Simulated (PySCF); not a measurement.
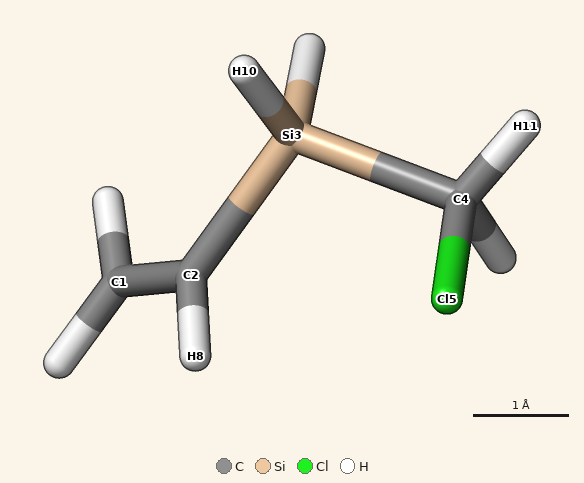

**Figure 1.** The input geometry (stick view, seen at a tilt; atoms are numbered from 1 in the order of the input). Bond lengths as drawn: C–C 1.30 Å, C–Cl 1.76 Å, C–H 1.05 to 1.09 Å, C–Si 1.88 to 1.96 Å and H–Si 1.43 to 1.47 Å.

Geometry relaxation, with input and output: C₃H₇ClSi

C₃H₇ClSi, computed with PBE0-D3(BJ)/def2-SVP geometry optimisation, gas phase (PySCF 2.14.0).

## The input
```
{"job": {"xc": "PBE0", "basis": "def2-SVP", "d3": "d3bj", "grid": 1, "shake": 0.01, "kind": "geom"}, "charge": 0, "multiplicity": 1}
C     -2.238690    -0.277930     0.373290
C     -1.010520     0.067690     0.642990
Si     0.259730     0.586320    -0.635570
C      1.921040    -0.381720    -0.255980
Cl     2.495370     0.086730     1.345730
H     -2.641430    -0.237010    -0.642810
H     -2.956000    -0.545830     1.131840
H     -0.669190     0.050130     1.676000
H     -0.129370     0.238120    -1.971180
H      0.588350     2.013530    -0.506740
H      2.673620    -0.168010    -0.952280
H      1.746770    -1.460310    -0.214320
```

The first line tells a small driver script what to run in PySCF; the rest is the geometry in Å.

Launch command:
```bash
OMP_NUM_THREADS=1 python <driver script> task.json out
```

## Log
```
step   0  E = -867.45616859  max force = 0.046360
step   1  E = -867.46306480  max force = 0.008941
step   2  E = -867.46358893  max force = 0.003715
step   3  E = -867.46368032  max force = 0.002194
step   4  E = -867.46371241  max force = 0.000285
step   5  E = -867.46371735  max force = 0.000344
optimisation converged
```

## Trajectory as extended XYZ (Å, eV, eV/Å), 6 frames, from step=0 to step=5
```
12
Properties=species:S:1:pos:R:3:forces:R:3 step=0 energy=-23604.68466
C    -2.2387   -0.2779    0.3733   -1.7599  -0.1278  -0.9078
C    -1.0105    0.0677    0.6430    2.0747   0.5477  -0.0166
Si    0.2597    0.5863   -0.6356    1.1365  -0.7362   1.4853
C     1.9210   -0.3817   -0.2560   -2.3839   0.0442   0.8714
Cl    2.4954    0.0867    1.3457    0.2543   0.2458   0.6277
H    -2.6414   -0.2370   -0.6428   -0.0105  -0.1269  -0.1378
H    -2.9560   -0.5458    1.1318   -0.3792  -0.2595   0.5274
H    -0.6692    0.0501    1.6760    0.1266  -0.0016   0.3479
H    -0.1294    0.2381   -1.9712   -0.5106  -0.1995  -1.1504
H     0.5884    2.0135   -0.5067    0.0550   0.4467  -0.0629
H     2.6736   -0.1680   -0.9523    1.4541   0.3756  -1.3840
H     1.7468   -1.4603   -0.2143   -0.0570  -0.2085  -0.2001
12
Properties=species:S:1:pos:R:3:forces:R:3 step=1 energy=-23604.87231
C     0.7692    0.3154    2.2085    0.2492   0.0438   0.2255
C     2.0241    0.6758    2.5121   -0.1171  -0.0316   0.1150
Si    3.3860    1.0364    1.2928   -0.1991  -0.0614  -0.1740
C     4.8967   -0.0343    1.7159    0.4598   0.3184  -0.1398
Cl    5.5025    0.3785    3.3737   -0.1761  -0.0875  -0.3719
H     0.4282    0.2263    1.1769   -0.0716  -0.0324  -0.1973
H     0.0310    0.0873    2.9880    0.0205   0.0413  -0.0605
H     2.3021    0.7450    3.5724   -0.0363  -0.0118   0.0315
H     2.9051    0.7112   -0.0991    0.1111  -0.0131   0.1541
H     3.7944    2.4735    1.3231    0.0593  -0.0320   0.0442
H     5.7239    0.1568    0.9959   -0.2584  -0.0977   0.3304
H     4.6713   -1.1087    1.6964   -0.0414  -0.0361   0.0427
12
Properties=species:S:1:pos:R:3:forces:R:3 step=2 energy=-23604.88658
C     0.7942    0.3160    2.2003   -0.0393   0.0006   0.1123
C     2.0317    0.6752    2.5589    0.0706  -0.0089  -0.1229
Si    3.3684    1.0300    1.3074    0.0005   0.0161   0.0222
C     4.8899   -0.0266    1.6988    0.1911   0.0580  -0.0374
Cl    5.4983    0.3911    3.3382   -0.0429  -0.0113  -0.0520
H     0.4990    0.2245    1.1483   -0.0056  -0.0006   0.0219
H     0.0179    0.0993    2.9424   -0.0323  -0.0145  -0.0118
H     2.2916    0.7459    3.6242   -0.0745   0.0077  -0.0393
H     2.8816    0.6901   -0.0693   -0.0177  -0.0104   0.0414
H     3.7904    2.4625    1.3311    0.0240   0.0045   0.0113
H     5.7083    0.1571    0.9834   -0.0492  -0.0353   0.0624
H     4.6630   -1.1021    1.6929   -0.0246  -0.0060  -0.0080
12
Properties=species:S:1:pos:R:3:forces:R:3 step=3 energy=-23604.88906
C     0.7792    0.3122    2.2115   -0.0103   0.0072  -0.1128
C     2.0256    0.6715    2.5370    0.0557  -0.0037   0.0410
Si    3.3773    1.0308    1.3001   -0.0313  -0.0066  -0.0052
C     4.9024   -0.0220    1.6945   -0.0216  -0.0398   0.0306
Cl    5.4821    0.3853    3.3409    0.0192   0.0160   0.0642
H     0.4614    0.2097    1.1661   -0.0033  -0.0002   0.0424
H     0.0154    0.1068    2.9698    0.0021  -0.0086   0.0055
H     2.2825    0.7495    3.6012    0.0089   0.0239   0.0147
H     2.9026    0.6928   -0.0775   -0.0316  -0.0053  -0.0272
H     3.8044    2.4619    1.3363   -0.0105   0.0027   0.0146
H     5.7287    0.1622    0.9953    0.0314   0.0103  -0.0481
H     4.6728   -1.0975    1.6812   -0.0087   0.0042  -0.0197
12
Properties=species:S:1:pos:R:3:forces:R:3 step=4 energy=-23604.88994
C     0.7839    0.3125    2.2071   -0.0097  -0.0047   0.0104
C     2.0281    0.6726    2.5420    0.0143  -0.0055  -0.0089
Si    3.3752    1.0298    1.3020    0.0063   0.0007  -0.0076
C     4.9031   -0.0225    1.6953   -0.0067  -0.0007   0.0069
Cl    5.4864    0.3851    3.3428   -0.0019   0.0011   0.0031
H     0.4678    0.2090    1.1626    0.0147  -0.0003  -0.0020
H     0.0178    0.1038    2.9624   -0.0045   0.0014   0.0022
H     2.2822    0.7551    3.6068   -0.0083   0.0068   0.0019
H     2.8915    0.6911   -0.0740   -0.0100  -0.0034  -0.0008
H     3.7985    2.4621    1.3375    0.0005   0.0004   0.0056
H     5.7275    0.1622    0.9919    0.0083   0.0039  -0.0057
H     4.6725   -1.0977    1.6803   -0.0030   0.0005  -0.0052
12
Properties=species:S:1:pos:R:3:forces:R:3 step=5 energy=-23604.89007
C     0.7867    0.3101    2.2078    0.0110  -0.0025  -0.0011
C     2.0293    0.6733    2.5456   -0.0019  -0.0042   0.0107
Si    3.3736    1.0298    1.3031    0.0126   0.0031  -0.0010
C     4.9028   -0.0217    1.6940   -0.0010   0.0046  -0.0041
Cl    5.4863    0.3842    3.3423   -0.0045  -0.0026  -0.0107
H     0.4818    0.2029    1.1606   -0.0177  -0.0064  -0.0047
H     0.0153    0.1031    2.9584    0.0051   0.0019  -0.0024
H     2.2805    0.7614    3.6107   -0.0056   0.0068  -0.0008
H     2.8844    0.6900   -0.0713   -0.0020  -0.0010   0.0062
H     3.7953    2.4627    1.3386    0.0021  -0.0012   0.0005
H     5.7268    0.1642    0.9897    0.0003   0.0014   0.0079
H     4.6716   -1.0968    1.6771    0.0015   0.0000  -0.0005
```

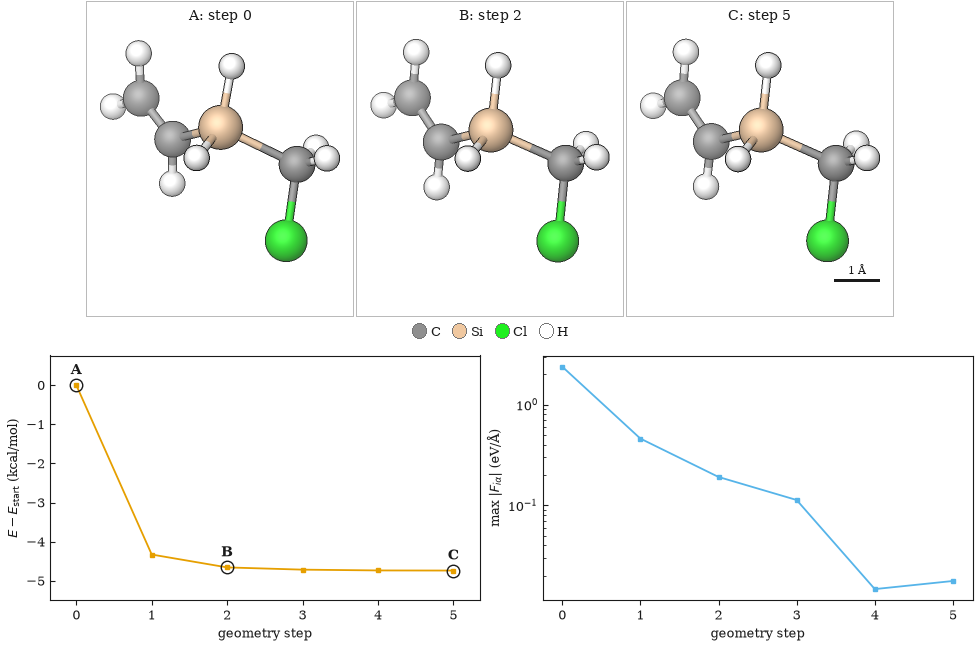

**Figure 2.** Frames of the relaxation (ball-and-stick view, seen at a tilt) above the curves, on which the letters mark them (steps are counted from 0).

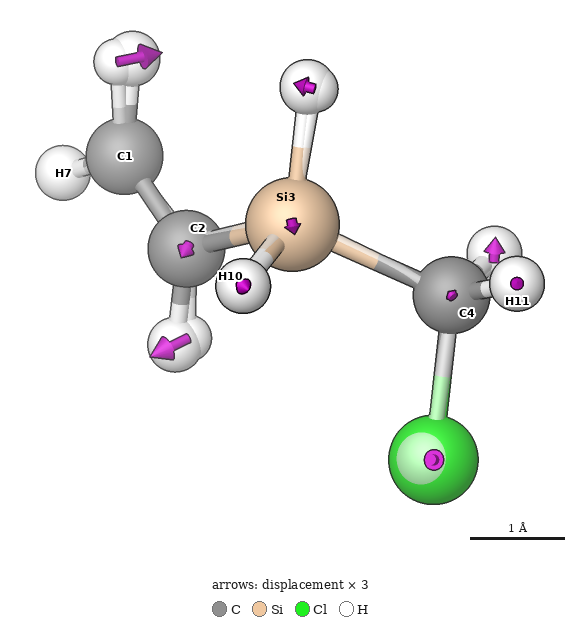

**Figure 3.** Start (faint) and end (solid) with the displacements as pink arrows, magnified 3 times (ball-and-stick view, seen at a tilt). The two geometries are laid on each other by the best rigid fit. The largest move after the best rigid fit is that of H6, 0.18 Å. By element the largest moves are H 0.18 Å, Cl 0.09 Å, C 0.07 Å, Si 0.06 Å. Distances before and after: Si3–H9 1.434 → 1.498 Å, Si3–C4 1.960 → 1.897 Å, C4–H11 1.047 → 1.100 Å, C1–C2 1.304 → 1.338 Å. Among the angles that change: C2–Si3–H9 112.6° → 109.4°, H9–Si3–H10 112.2° → 109.4°, C4–Si3–H9 106.9° → 109.1°. The energy falls by 4.74 kcal/mol in 5 geometry steps. The largest force component goes from 2.4 to 0.018 eV/Å. (Atoms are counted from 1 in the order of the input.)

## Key numbers

| quantity | value |
| --- | --- |
| outcome | converged |
| total energy | −867.463717 hartree |
| dipole moment | 1.58 D |
| point group | C1 |
| hardware | 1 CPU thread, shared host |
| wall time | 27 s |
| peak memory | 0.46 GiB |

Hardware used: one thread of Arm Neoverse V2. The machine was shared with other jobs.
